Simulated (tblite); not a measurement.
Run report: C₅H₇F₃O₂, geometry relaxation

C₅H₇F₃O₂, computed with GFN2-xTB geometry optimisation, gas phase (tblite 0.8.0).

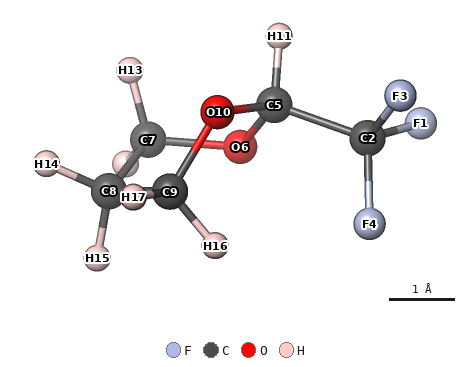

Figure 1. The input geometry (ball-and-stick view, seen at a tilt; atoms are numbered from 1 in the order of the input). Bond lengths as drawn: C–C 1.52 to 1.56 Å, C–F 1.35 to 1.36 Å, C–H 1.09 to 1.11 Å and C–O 1.43 to 1.44 Å.

### Input
```
{"job": {"xc": "GFN2-xTB", "basis": "xTB", "kind": "relax"}, "charge": 0, "multiplicity": 1}
F     -2.888500    -1.390100    -0.400500
C     -2.273300    -0.183300    -0.343200
F     -3.135600     0.678900     0.229600
F     -2.045900     0.232000    -1.612200
C     -0.960900    -0.281700     0.501100
O     -0.059500    -1.258000    -0.065000
C      1.271500    -1.043900     0.403800
C      1.796300     0.277100    -0.136100
C      0.653100     1.258500    -0.307200
O     -0.341200     1.007900     0.691100
H     -1.239100    -0.634900     1.492200
H      1.896900    -1.878200     0.069400
H      1.272800    -1.056100     1.514400
H      2.557000     0.665300     0.538400
H      2.278600     0.136700    -1.107100
H      0.197200     1.191600    -1.293600
H      1.013700     2.290100    -0.184900
```

The first line tells a small driver script what to run in tblite; the rest is the geometry in Å.

Machine: 1 CPU thread, shared host.

Launched with:
```bash
OMP_NUM_THREADS=1 python <driver script> task.json out
```

### The program's output
```
step      E/eV     max force
  0    -996.09407    1.620
  1    -996.19802    0.595
  2    -996.23506    0.418
  3    -996.25296    0.378
  4    -996.27405    0.292
  5    -996.28495    0.301
  6    -996.29425    0.181
  7    -996.29806    0.148
  8    -996.29991    0.077
  9    -996.30093    0.094
 10    -996.30178    0.084
 11    -996.30242    0.077
 12    -996.30297    0.071
 13    -996.30353    0.067
 14    -996.30422    0.101
 15    -996.30496    0.100
 16    -996.30556    0.067
 17    -996.30597    0.055
 18    -996.30629    0.050
 19    -996.30663    0.052
 20    -996.30697    0.046
 21    -996.30728    0.041
 22    -996.30752    0.034
 23    -996.30752    0.034
 24    -996.30763    0.030
 25    -996.30788    0.027
 26    -996.30794    0.026
 27    -996.30810    0.026
 28    -996.30818    0.024
 29    -996.30828    0.030
 30    -996.30835    0.025
 31    -996.30842    0.018
 32    -996.30847    0.017
 33    -996.30851    0.017
 34    -996.30856    0.018
 35    -996.30860    0.019
 36    -996.30865    0.018
 37    -996.30870    0.017
 38    -996.30875    0.018
 39    -996.30882    0.023
 40    -996.30891    0.027
 41    -996.30900    0.023
 42    -996.30908    0.021
 43    -996.30915    0.021
 44    -996.30923    0.025
 45    -996.30930    0.020
 46    -996.30935    0.018
 47    -996.30940    0.018
 48    -996.30944    0.019
 49    -996.30949    0.018
 50    -996.30952    0.017
 51    -996.30956    0.014
 52    -996.30960    0.020
 53    -996.30964    0.024
 54    -996.30969    0.023
 55    -996.30976    0.022
 56    -996.30983    0.022
 57    -996.30992    0.022
 58    -996.31001    0.021
 59    -996.31007    0.020
 60    -996.31013    0.021
 61    -996.31019    0.023
 62    -996.31025    0.022
 63    -996.31030    0.015
 64    -996.31034    0.014
 65    -996.31036    0.013
 66    -996.31038    0.009
 67    -996.31040    0.007
 68    -996.31040    0.006
 69    -996.31041    0.006
 70    -996.31042    0.006
 71    -996.31042    0.006
 72    -996.31043    0.004
 73    -996.31043    0.004
 74    -996.31043    0.004
 75    -996.31043    0.004
 76    -996.31044    0.003
```

### Trajectory as extended XYZ (Å, eV, eV/Å), 12 frames, from step=0 to step=76
```
17
Properties=species:S:1:pos:R:3:forces:R:3 step=0 energy=-996.09407
F    -2.8885   -1.3901   -0.4005    0.3150   0.7960  -0.0700
C    -2.2733   -0.1833   -0.3432    0.4160  -0.2410  -0.1510
F    -3.1356    0.6789    0.2296    0.4070  -0.4120  -0.3740
F    -2.0459    0.2320   -1.6122   -0.3140  -0.2770   0.7650
C    -0.9609   -0.2817    0.5011    1.5430   0.3270  -0.3680
O    -0.0595   -1.2580   -0.0650   -0.7840   0.9610   0.2560
C     1.2715   -1.0439    0.4038   -0.2900  -0.2140   0.3700
C     1.7963    0.2771   -0.1361    0.8200   0.0090  -0.3510
C     0.6531    1.2585   -0.3072   -0.2920   0.4220   0.2720
O    -0.3412    1.0079    0.6911   -0.6390  -1.1840  -0.5140
H    -1.2391   -0.6349    1.4922   -0.2950   0.0820   0.4120
H     1.8969   -1.8782    0.0694   -0.3790   0.0120  -0.1010
H     1.2728   -1.0561    1.5144   -0.0750   0.1040  -0.3280
H     2.5570    0.6653    0.5384   -0.0210   0.0700   0.1440
H     2.2786    0.1367   -1.1071   -0.0580  -0.0870   0.0100
H     0.1972    1.1916   -1.2936   -0.0330  -0.1460  -0.2010
H     1.0137    2.2901   -0.1849   -0.3200  -0.2210   0.2290
17
Properties=species:S:1:pos:R:3:forces:R:3 step=6 energy=-996.29425
F    -2.8532   -1.3734   -0.4029    0.0660  -0.1050   0.0200
C    -2.2197   -0.1993   -0.3348   -0.1420  -0.0050  -0.0720
F    -3.0787    0.6599    0.2242   -0.0290   0.0810   0.0960
F    -2.0409    0.2172   -1.5908    0.1740  -0.0370  -0.0030
C    -0.9269   -0.2838    0.5128    0.0570   0.1100  -0.0680
O    -0.0736   -1.2107   -0.0754   -0.1280   0.0250   0.1250
C     1.2572   -1.0323    0.3979   -0.0280  -0.0800   0.0080
C     1.8257    0.2823   -0.1465   -0.0130  -0.0070  -0.0180
C     0.6450    1.2506   -0.3124   -0.0410   0.0840   0.0490
O    -0.3590    0.9824    0.6635   -0.0090  -0.1040   0.0180
H    -1.2620   -0.6003    1.5229    0.0810   0.0050  -0.0370
H     1.8182   -1.8946    0.0458   -0.0170  -0.0730  -0.0550
H     1.2521   -1.0357    1.4965   -0.0200   0.0360  -0.0370
H     2.5632    0.6771    0.5532   -0.0220  -0.0060  -0.0840
H     2.2891    0.1205   -1.1200    0.0500   0.0360   0.0740
H     0.2099    1.1722   -1.3145    0.0670  -0.0140  -0.0090
H     0.9466    2.2799   -0.1293   -0.0450   0.0560  -0.0070
17
Properties=species:S:1:pos:R:3:forces:R:3 step=13 energy=-996.30353
F    -2.8379   -1.3812   -0.3994    0.0020  -0.0480   0.0140
C    -2.2184   -0.2000   -0.3308   -0.0420  -0.0160  -0.0280
F    -3.0830    0.6598    0.2205   -0.0210   0.0190  -0.0150
F    -2.0117    0.2063   -1.5855    0.0390   0.0070  -0.0130
C    -0.9283   -0.2772    0.5173    0.0060   0.0230   0.0170
O    -0.0884   -1.2151   -0.0678    0.0040   0.0630   0.0220
C     1.2469   -1.0387    0.3905    0.0240   0.0110   0.0000
C     1.8205    0.2808   -0.1483    0.0180   0.0120  -0.0050
C     0.6444    1.2574   -0.3098   -0.0090   0.0000  -0.0100
O    -0.3591    0.9849    0.6643    0.0050  -0.0210   0.0000
H    -1.2520   -0.5929    1.5285    0.0060   0.0090   0.0460
H     1.7969   -1.9071    0.0320   -0.0010  -0.0010  -0.0210
H     1.2484   -1.0324    1.4886    0.0000  -0.0300  -0.0140
H     2.5603    0.6746    0.5467   -0.0110  -0.0250   0.0410
H     2.2999    0.1279   -1.1141   -0.0230   0.0020  -0.0120
H     0.2228    1.1728   -1.3163   -0.0230   0.0150  -0.0150
H     0.9317    2.2921   -0.1264    0.0280  -0.0220  -0.0060
17
Properties=species:S:1:pos:R:3:forces:R:3 step=20 energy=-996.30697
F    -2.8242   -1.3931   -0.3939    0.0060   0.0010   0.0220
C    -2.2182   -0.2043   -0.3259    0.0040   0.0090  -0.0190
F    -3.1007    0.6558    0.1946   -0.0050  -0.0070   0.0020
F    -1.9833    0.1903   -1.5798   -0.0170  -0.0040  -0.0350
C    -0.9322   -0.2649    0.5317    0.0340  -0.0060   0.0020
O    -0.0991   -1.2030   -0.0613    0.0170  -0.0370  -0.0070
C     1.2422   -1.0412    0.3825    0.0060   0.0020  -0.0040
C     1.8179    0.2807   -0.1481   -0.0090   0.0000   0.0050
C     0.6430    1.2596   -0.3110    0.0220   0.0120   0.0060
O    -0.3590    0.9952    0.6677   -0.0010   0.0320  -0.0150
H    -1.2425   -0.5770    1.5478   -0.0330   0.0070   0.0310
H     1.7831   -1.9094    0.0079   -0.0220   0.0140  -0.0140
H     1.2548   -1.0488    1.4805    0.0110  -0.0210  -0.0110
H     2.5521    0.6639    0.5599   -0.0140   0.0110  -0.0190
H     2.2990    0.1364   -1.1147   -0.0020  -0.0060   0.0250
H     0.2187    1.1806   -1.3179   -0.0010  -0.0130   0.0280
H     0.9415    2.2911   -0.1299    0.0040   0.0050   0.0040
17
Properties=species:S:1:pos:R:3:forces:R:3 step=27 energy=-996.30810
F    -2.8188   -1.3961   -0.3865    0.0040   0.0010  -0.0060
C    -2.2167   -0.2046   -0.3284    0.0010   0.0010   0.0120
F    -3.1026    0.6542    0.1885   -0.0020   0.0080  -0.0020
F    -1.9846    0.1846   -1.5851   -0.0100  -0.0230   0.0070
C    -0.9320   -0.2615    0.5338    0.0060   0.0130  -0.0030
O    -0.1007   -1.2040   -0.0562   -0.0040   0.0100  -0.0030
C     1.2424   -1.0424    0.3805   -0.0070  -0.0080   0.0040
C     1.8168    0.2816   -0.1461   -0.0020  -0.0080   0.0060
C     0.6446    1.2624   -0.3094   -0.0040  -0.0090   0.0020
O    -0.3591    0.9994    0.6681    0.0050   0.0030   0.0030
H    -1.2478   -0.5692    1.5514   -0.0090   0.0130  -0.0210
H     1.7778   -1.9093   -0.0037    0.0030   0.0080  -0.0140
H     1.2605   -1.0597    1.4778    0.0200  -0.0070   0.0070
H     2.5499    0.6662    0.5613    0.0010   0.0000   0.0020
H     2.2994    0.1362   -1.1113    0.0040   0.0070   0.0040
H     0.2185    1.1801   -1.3145    0.0010   0.0030  -0.0020
H     0.9451    2.2941   -0.1302   -0.0060  -0.0120   0.0020
17
Properties=species:S:1:pos:R:3:forces:R:3 step=34 energy=-996.30856
F    -2.8176   -1.3973   -0.3803   -0.0090   0.0050   0.0040
C    -2.2179   -0.2041   -0.3295    0.0090  -0.0050   0.0070
F    -3.1026    0.6567    0.1867    0.0010  -0.0040  -0.0180
F    -1.9908    0.1767   -1.5894   -0.0010  -0.0030   0.0080
C    -0.9329   -0.2579    0.5330    0.0060  -0.0020   0.0050
O    -0.1007   -1.2019   -0.0532   -0.0060  -0.0120  -0.0020
C     1.2439   -1.0436    0.3806   -0.0080  -0.0030  -0.0070
C     1.8175    0.2817   -0.1435    0.0020   0.0030   0.0000
C     0.6453    1.2619   -0.3088   -0.0040   0.0050   0.0030
O    -0.3582    1.0010    0.6687   -0.0080   0.0110   0.0010
H    -1.2558   -0.5634    1.5485    0.0060   0.0020   0.0040
H     1.7770   -1.9079   -0.0129   -0.0030   0.0010  -0.0050
H     1.2700   -1.0683    1.4779    0.0000  -0.0010  -0.0050
H     2.5497    0.6671    0.5642    0.0010   0.0030   0.0120
H     2.3017    0.1380   -1.1078    0.0070   0.0030  -0.0060
H     0.2194    1.1798   -1.3142    0.0010  -0.0040   0.0000
H     0.9449    2.2935   -0.1298    0.0070   0.0020  -0.0010
17
Properties=species:S:1:pos:R:3:forces:R:3 step=41 energy=-996.30900
F    -2.8230   -1.3985   -0.3675    0.0060   0.0040   0.0140
C    -2.2195   -0.2068   -0.3275   -0.0010   0.0100  -0.0100
F    -3.1044    0.6622    0.1738    0.0020   0.0000   0.0150
F    -1.9892    0.1604   -1.5906    0.0160  -0.0060  -0.0160
C    -0.9340   -0.2541    0.5357   -0.0050  -0.0050   0.0020
O    -0.1044   -1.2012   -0.0495    0.0040   0.0020  -0.0200
C     1.2433   -1.0459    0.3745    0.0030   0.0030   0.0020
C     1.8175    0.2833   -0.1395    0.0020   0.0060  -0.0010
C     0.6461    1.2632   -0.3080   -0.0030   0.0000  -0.0080
O    -0.3606    1.0060    0.6668    0.0040   0.0020   0.0100
H    -1.2551   -0.5553    1.5524    0.0000  -0.0080   0.0170
H     1.7734   -1.9063   -0.0315   -0.0100  -0.0050   0.0000
H     1.2790   -1.0796    1.4709   -0.0070  -0.0110   0.0090
H     2.5436    0.6662    0.5760   -0.0010   0.0010   0.0060
H     2.3095    0.1472   -1.1013    0.0030   0.0000   0.0000
H     0.2214    1.1769   -1.3131    0.0020   0.0080  -0.0170
H     0.9495    2.2944   -0.1316   -0.0140   0.0000  -0.0040
17
Properties=species:S:1:pos:R:3:forces:R:3 step=48 energy=-996.30944
F    -2.8265   -1.3974   -0.3491    0.0010  -0.0100   0.0060
C    -2.2186   -0.2075   -0.3247   -0.0130   0.0010  -0.0050
F    -3.1021    0.6701    0.1627    0.0050   0.0170   0.0080
F    -1.9821    0.1400   -1.5924    0.0010   0.0020  -0.0040
C    -0.9341   -0.2509    0.5392   -0.0040  -0.0010  -0.0080
O    -0.1077   -1.1969   -0.0516    0.0060  -0.0050  -0.0060
C     1.2416   -1.0479    0.3682    0.0080   0.0010  -0.0010
C     1.8174    0.2860   -0.1347   -0.0030   0.0000   0.0020
C     0.6454    1.2642   -0.3100    0.0070   0.0010   0.0000
O    -0.3610    1.0096    0.6660    0.0000   0.0050  -0.0030
H    -1.2515   -0.5517    1.5576    0.0040  -0.0050  -0.0020
H     1.7651   -1.9064   -0.0500    0.0080   0.0000  -0.0020
H     1.2823   -1.0962    1.4642   -0.0060   0.0030  -0.0010
H     2.5350    0.6672    0.5906   -0.0070   0.0030  -0.0030
H     2.3196    0.1567   -1.0925    0.0000  -0.0040   0.0110
H     0.2240    1.1768   -1.3172   -0.0060  -0.0110   0.0090
H     0.9462    2.2965   -0.1363    0.0000   0.0030  -0.0010
17
Properties=species:S:1:pos:R:3:forces:R:3 step=55 energy=-996.30976
F    -2.8315   -1.3942   -0.3330   -0.0210   0.0040  -0.0030
C    -2.2189   -0.2064   -0.3231   -0.0020  -0.0070   0.0020
F    -3.0947    0.6820    0.1589    0.0030  -0.0030  -0.0060
F    -1.9827    0.1267   -1.5949   -0.0130   0.0020   0.0060
C    -0.9327   -0.2509    0.5369    0.0040   0.0040   0.0030
O    -0.1075   -1.1946   -0.0596    0.0080   0.0080   0.0120
C     1.2412   -1.0497    0.3640    0.0080   0.0120  -0.0020
C     1.8170    0.2882   -0.1294    0.0040   0.0010   0.0000
C     0.6442    1.2646   -0.3107    0.0100  -0.0090  -0.0050
O    -0.3624    1.0112    0.6651    0.0140  -0.0050  -0.0020
H    -1.2450   -0.5546    1.5561   -0.0040  -0.0090  -0.0050
H     1.7662   -1.9045   -0.0608   -0.0030   0.0070   0.0110
H     1.2794   -1.1053    1.4599   -0.0030  -0.0040  -0.0110
H     2.5271    0.6717    0.6020   -0.0030  -0.0080   0.0010
H     2.3276    0.1603   -1.0828   -0.0020   0.0150   0.0050
H     0.2223    1.1694   -1.3168    0.0040   0.0020  -0.0010
H     0.9437    2.2983   -0.1417   -0.0050  -0.0100  -0.0050
17
Properties=species:S:1:pos:R:3:forces:R:3 step=62 energy=-996.31025
F    -2.8541   -1.3849   -0.3048    0.0010   0.0170   0.0000
C    -2.2232   -0.2063   -0.3198    0.0140   0.0050   0.0070
F    -3.0824    0.7036    0.1517    0.0010  -0.0080   0.0040
F    -1.9917    0.1019   -1.5986   -0.0030  -0.0040   0.0030
C    -0.9308   -0.2524    0.5333    0.0020  -0.0060  -0.0010
O    -0.1047   -1.1902   -0.0712   -0.0080   0.0000   0.0010
C     1.2435   -1.0497    0.3563   -0.0090  -0.0090  -0.0020
C     1.8203    0.2938   -0.1199   -0.0020  -0.0040   0.0020
C     0.6446    1.2623   -0.3136   -0.0090  -0.0010   0.0060
O    -0.3611    1.0104    0.6636   -0.0160  -0.0100  -0.0120
H    -1.2376   -0.5635    1.5520   -0.0010   0.0060  -0.0070
H     1.7692   -1.8994   -0.0767    0.0010  -0.0050  -0.0020
H     1.2775   -1.1214    1.4512    0.0090   0.0120  -0.0020
H     2.5147    0.6762    0.6268    0.0050   0.0040  -0.0010
H     2.3461    0.1778   -1.0661    0.0110   0.0010   0.0030
H     0.2237    1.1550   -1.3190    0.0090  -0.0010  -0.0010
H     0.9389    2.2987   -0.1550   -0.0050   0.0020   0.0030
17
Properties=species:S:1:pos:R:3:forces:R:3 step=69 energy=-996.31041
F    -2.8631   -1.3801   -0.2943   -0.0010  -0.0010  -0.0040
C    -2.2245   -0.2060   -0.3182    0.0020  -0.0010   0.0030
F    -3.0770    0.7111    0.1510    0.0010   0.0010   0.0010
F    -1.9948    0.0930   -1.5994   -0.0030   0.0010   0.0010
C    -0.9306   -0.2540    0.5315    0.0010  -0.0020   0.0000
O    -0.1043   -1.1902   -0.0745   -0.0020   0.0010   0.0010
C     1.2443   -1.0506    0.3526   -0.0030  -0.0020   0.0020
C     1.8215    0.2956   -0.1163    0.0000   0.0000   0.0000
C     0.6442    1.2611   -0.3147   -0.0030   0.0020  -0.0020
O    -0.3635    1.0099    0.6602   -0.0010  -0.0040  -0.0020
H    -1.2360   -0.5654    1.5505    0.0020   0.0020   0.0000
H     1.7694   -1.8992   -0.0835    0.0020   0.0010  -0.0020
H     1.2797   -1.1247    1.4471    0.0010  -0.0020   0.0040
H     2.5102    0.6780    0.6356   -0.0020   0.0030   0.0050
H     2.3556    0.1848   -1.0584    0.0010  -0.0030  -0.0040
H     0.2271    1.1498   -1.3212    0.0010   0.0010  -0.0040
H     0.9348    2.2989   -0.1579    0.0020   0.0020   0.0010
17
Properties=species:S:1:pos:R:3:forces:R:3 step=76 energy=-996.31044
F    -2.8651   -1.3794   -0.2937   -0.0010  -0.0030   0.0010
C    -2.2248   -0.2063   -0.3177   -0.0010  -0.0010  -0.0010
F    -3.0756    0.7122    0.1521   -0.0010  -0.0010   0.0020
F    -1.9960    0.0922   -1.5990    0.0010   0.0030  -0.0010
C    -0.9305   -0.2547    0.5311    0.0000   0.0020   0.0000
O    -0.1042   -1.1908   -0.0746    0.0000   0.0000   0.0000
C     1.2444   -1.0509    0.3525    0.0000  -0.0010  -0.0010
C     1.8214    0.2959   -0.1155   -0.0010   0.0010   0.0010
C     0.6442    1.2611   -0.3159   -0.0020   0.0000  -0.0010
O    -0.3642    1.0098    0.6582    0.0000   0.0020   0.0020
H    -1.2348   -0.5649    1.5507    0.0000   0.0000  -0.0010
H     1.7699   -1.8984   -0.0852    0.0010  -0.0020   0.0000
H     1.2804   -1.1265    1.4470    0.0000   0.0000  -0.0010
H     2.5077    0.6791    0.6382    0.0020   0.0000   0.0000
H     2.3574    0.1850   -1.0568    0.0000   0.0000   0.0020
H     0.2283    1.1498   -1.3229    0.0000   0.0000  -0.0020
H     0.9345    2.2989   -0.1583    0.0010  -0.0010  -0.0020
```

### Summary

- outcome: converged
- total energy: −996.3104 eV
- peak memory: 0.17 GiB

Timing: the GFN2-xTB geometry optimisation behind this (17 atoms in its input) took 0.5 s of wall time on one thread of Arm Neoverse V1. The machine was shared with other jobs.
